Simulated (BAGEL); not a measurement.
# CHClFGeN (SMILES N#[C][GeH]([F])[Cl]), step by step

Aim: a single-point energy (HF/cc-pVDZ), then the energy (NEVPT2(2,2)/cc-pVDZ) of CHClFGeN. 

Program for the calculation: BAGEL 1.2.2.

2 further runs of the same task are left out: 2 set aside as unsound or not needed.

## (1) The structure to begin with

CHClFGeN: 6 atoms, total charge 0, spin state singlet. SMILES: `N#[C][GeH]([F])[Cl]`. Geometry: relaxed at PBE0-D4/def2-TZVP.

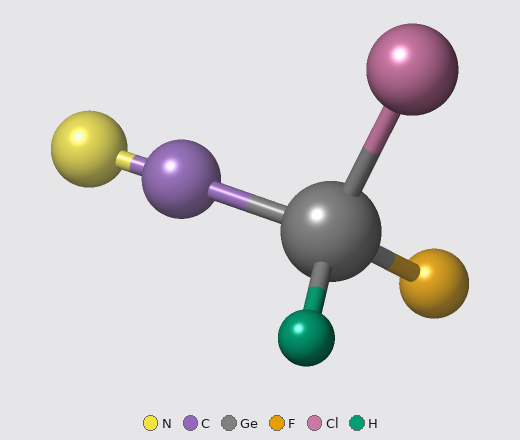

Viewed from a chosen angle; nitrogen yellow, carbon purple, germanium grey, fluorine amber, chlorine pink, hydrogen teal.

## (2) The energy at HF/cc-pVDZ (density fitting with svp-jkfit) (run 1)

The input, job.json:

```json
{ "bagel" : [

{
  "title" : "molecule",
  "basis" : "cc-pvdz.json",
  "df_basis" : "svp-jkfit",
  "angstrom" : false,
  "geometry" : [
    { "atom" : "N", "xyz" : [    -1.95941922,    -4.35964919,     0.05808073 ] },
    { "atom" : "C", "xyz" : [    -1.02797322,    -2.39490094,     0.07584416 ] },
    { "atom" : "Ge", "xyz" : [     0.44809186,     0.90304909,     0.20358964 ] },
    { "atom" : "F", "xyz" : [     3.58295853,     0.47956147,    -0.52263211 ] },
    { "atom" : "Cl", "xyz" : [    -1.18599212,     3.11445763,    -2.69078103 ] },
    { "atom" : "H", "xyz" : [     0.22170267,     2.13609539,     2.78892396 ] }
  ]
},

{ "title" : "hf" },

{ "title" : "print", "file" : "orbitals.molden", "orbitals" : true }

]}
```

The basis set cc-pVDZ is read from a file made from the Basis Set Exchange's data (not shown).

Started as:

```console
BAGEL_NUM_THREADS=1 BAGEL job.json > job.out
```

Standard output:

```text
* using 1 threads per process

  ===============================================================
  ===============================================================

  *** Geometry ***

  { "atom" : "N", "xyz" : [     -1.959419,     -4.359649,      0.058081 ] },
  { "atom" : "C", "xyz" : [     -1.027973,     -2.394901,      0.075844 ] },
  { "atom" : "Ge", "xyz" : [      0.448092,      0.903049,      0.203590 ] },
  { "atom" : "F", "xyz" : [      3.582959,      0.479561,     -0.522632 ] },
  { "atom" : "Cl", "xyz" : [     -1.185992,      3.114458,     -2.690781 ] },
  { "atom" : "H", "xyz" : [      0.221703,      2.136095,      2.788924 ] },

  Number of auxiliary basis functions:      641

  Since a DF basis is specified, we compute 2- and 3-index integrals:
    o Being stored without compression. Storage requirement is 0.043 GB

  Number of basis functions:       92
  Number of electrons      :       72

    * METHOD: MOLECULE                             0.54

  *** RHF ***

  === Nuclear Repulsion ===
   429.9842774856

      * DIIS with orbital gradients will be used.

  === RHF iteration (cc-pvdz.json) ===
      0      -2726.94523260          0.01892320           0.22
      1      -2727.06147312          0.01725377           0.20
      2      -2727.25593274          0.00162207           0.20
      3      -2727.25843977          0.00078608           0.20
      4      -2727.25908063          0.00016358           0.21
      5      -2727.25911355          0.00005140           0.21
      6      -2727.25911796          0.00001788           0.21
      7      -2727.25911853          0.00000549           0.21
      8      -2727.25911856          0.00000236           0.21
      9      -2727.25911856          0.00000068           0.21
     10      -2727.25911856          0.00000041           0.21
     11      -2727.25911857          0.00000020           0.21
     12      -2727.25911857          0.00000011           0.20
     13      -2727.25911857          0.00000005           0.20
     14      -2727.25911857          0.00000003           0.20
     15      -2727.25911857          0.00000001           0.19
     16      -2727.25911857          0.00000001           0.19
    * SCF iteration converged.

    * Permanent dipole moment:
           (    0.089146,    -0.985978,    -0.705670) a.u.

    * METHOD: HF                                   3.92

    * METHOD: PRINT                                0.02

  ===============================================================
```

Wall time 4.8 s (1 thread of Arm Neoverse V1, shared host); peak memory 0.18 GiB.

## (3) A single-point energy at NEVPT2(2,2)/cc-pVDZ (density fitting with svp-jkfit) (run 2)

The input, input.json:

```json
{ "bagel" : [

{
  "title" : "molecule",
  "basis" : "cc-pvdz.json",
  "df_basis" : "svp-jkfit",
  "geometry" : [
    { "atom" : "N", "xyz" : [    -1.95941922,    -4.35964919,     0.05808073 ] },
    { "atom" : "C", "xyz" : [    -1.02797322,    -2.39490094,     0.07584416 ] },
    { "atom" : "Ge", "xyz" : [     0.44809186,     0.90304909,     0.20358964 ] },
    { "atom" : "F", "xyz" : [     3.58295853,     0.47956147,    -0.52263211 ] },
    { "atom" : "Cl", "xyz" : [    -1.18599212,     3.11445763,    -2.69078103 ] },
    { "atom" : "H", "xyz" : [     0.22170267,     2.13609539,     2.78892396 ] }
  ]
},

{ "title" : "hf" },

{ "title" : "casscf", "nstate" : 1, "nact" : 2, "nclosed" : 35, "active" : [25, 38], "maxiter" : 200, "natocc" : true },

{ "title" : "nevpt2", "nstate" : 1, "nact" : 2, "nclosed" : 35, "active" : [25, 38], "maxiter" : 200, "natocc" : true, "ncore" : 17 },

{ "title" : "print", "file" : "orbitals.molden", "orbitals" : true }

]}
```

The basis set cc-pVDZ is read from a file made from the Basis Set Exchange's data (not shown).

Started as:

```console
BAGEL_NUM_THREADS=1 BAGEL input.json > input.out
```

Standard output:

```text
* using 1 threads per process

  ===============================================================
  ===============================================================

  *** Geometry ***

  { "atom" : "N", "xyz" : [     -1.959419,     -4.359649,      0.058081 ] },
  { "atom" : "C", "xyz" : [     -1.027973,     -2.394901,      0.075844 ] },
  { "atom" : "Ge", "xyz" : [      0.448092,      0.903049,      0.203590 ] },
  { "atom" : "F", "xyz" : [      3.582959,      0.479561,     -0.522632 ] },
  { "atom" : "Cl", "xyz" : [     -1.185992,      3.114458,     -2.690781 ] },
  { "atom" : "H", "xyz" : [      0.221703,      2.136095,      2.788924 ] },

  Number of auxiliary basis functions:      641

  Since a DF basis is specified, we compute 2- and 3-index integrals:
    o Being stored without compression. Storage requirement is 0.043 GB

  Number of basis functions:       92
  Number of electrons      :       72

    * METHOD: MOLECULE                             0.51

  *** RHF ***

  === Nuclear Repulsion ===
   429.9842774856

      * DIIS with orbital gradients will be used.

  === RHF iteration (cc-pvdz.json) ===
      0      -2726.94523260          0.01892320           0.20
      1      -2727.06147312          0.01725377           0.19
      2      -2727.25593274          0.00162207           0.19
      3      -2727.25843977          0.00078608           0.19
      4      -2727.25908063          0.00016358           0.18
      5      -2727.25911355          0.00005140           0.18
      6      -2727.25911796          0.00001788           0.18
      7      -2727.25911853          0.00000549           0.18
      8      -2727.25911856          0.00000236           0.18
      9      -2727.25911856          0.00000068           0.18
     10      -2727.25911856          0.00000041           0.18
     11      -2727.25911857          0.00000020           0.17
     12      -2727.25911857          0.00000011           0.17
     13      -2727.25911857          0.00000005           0.17
     14      -2727.25911857          0.00000003           0.17
     15      -2727.25911857          0.00000001           0.16
     16      -2727.25911857          0.00000001           0.17
    * SCF iteration converged.

    * Permanent dipole moment:
           (    0.089146,    -0.985978,    -0.705670) a.u.

    * METHOD: HF                                   3.43

  ---------------------------
      CASSCF calculation
  ---------------------------

    ==== Active orbitals : =====
         Orbital 25
         Orbital 38
    ============================

    * nstate   :      1
    * nclosed  :     35
    * nact     :      2
    * nvirt    :     55
  === CASSCF iteration (cc-pvdz.json) ===

    * Using the second-order algorithm

      0  0     -2727.25921086     2.05e-05      0.04

      1  0     -2727.26257974     3.02e-04      0.61

      2  0     -2727.26694361     2.57e-04      1.05

      3  0     -2727.26853066     1.75e-04      0.89

      4  0     -2727.26872376     6.11e-05      0.96

      5  0     -2727.26878572     4.31e-05      0.93

      6  0     -2727.26889092     5.06e-05      0.96

      7  0     -2727.26580749     1.71e-03      0.88

      8  0     -2727.26864015     1.34e-04      0.95

      9  0     -2727.26902662     6.86e-05      1.00

     10  0     -2727.26910877     4.76e-05      1.05

     11  0     -2727.26911912     2.52e-05      1.02

     12  0     -2727.26911988     1.02e-05      1.10

     13  0     -2727.26911993     3.56e-06      0.97

     14  0     -2727.26911994     1.17e-06      0.98

     15  0     -2727.26911994     3.78e-07      1.05

     16  0     -2727.26911994     1.21e-07      1.04

     17  0     -2727.26911994     3.85e-08      0.94

     18  0     -2727.26911994     1.22e-08      0.92

     19  0     -2727.26911994     3.88e-09      0.86

    * Second-order optimization converged. *

     guess   0:   closed 1.                   open ..

  === FCI iteration ===

      0  0     -2727.25882051     5.66e-02      0.00
      1  0     -2727.26909039     2.31e-03      0.00
      2  0 *   -2727.26911994     8.71e-16      0.00

     * ci vector, state   0, <S^2> = 0.0000
       2.     0.9958793714
       .2    -0.0906878025

    * METHOD: CASSCF                              18.61

    * freezing 17 orbitals

  === DF-NEVPT2 calculation ===

    * 3-index integral transformation done
    * assembly done

      NEVPT2 correlation energy:   -0.6921505498      0.26

          (+0)     -0.6027559736
          (+0)'    -0.0260682585
          (+1)     -0.0162005348
          (+1)'    -0.0000000000
          (+2)     -0.0011628306
          (-1)     -0.0398563286
          (-1)'     0.0000000000
          (-2)     -0.0061066237

      NEVPT2 total energy:       -2727.9612704887

    * METHOD: NEVPT2                               0.54

    * METHOD: PRINT                                0.02

  ===============================================================
```

It took 23 s on 1 thread of Arm Neoverse V1, shared host; peak memory 0.2 GiB.

## (4) Outcome

| quantity | value |
| --- | --- |
| run 1, HF/cc-pVDZ: total energy | -2727.25912 Eh |
| run 1, HF/cc-pVDZ: dipole moment | 3.09 D |
| run 1, HF/cc-pVDZ: HOMO energy | -13.42 eV |
| run 1, HF/cc-pVDZ: LUMO energy | 2.23 eV |
| run 1, HF/cc-pVDZ: HOMO–LUMO gap | 15.65 eV |
| run 2, NEVPT2(2,2)/cc-pVDZ: total energy | -2727.96127 Eh |
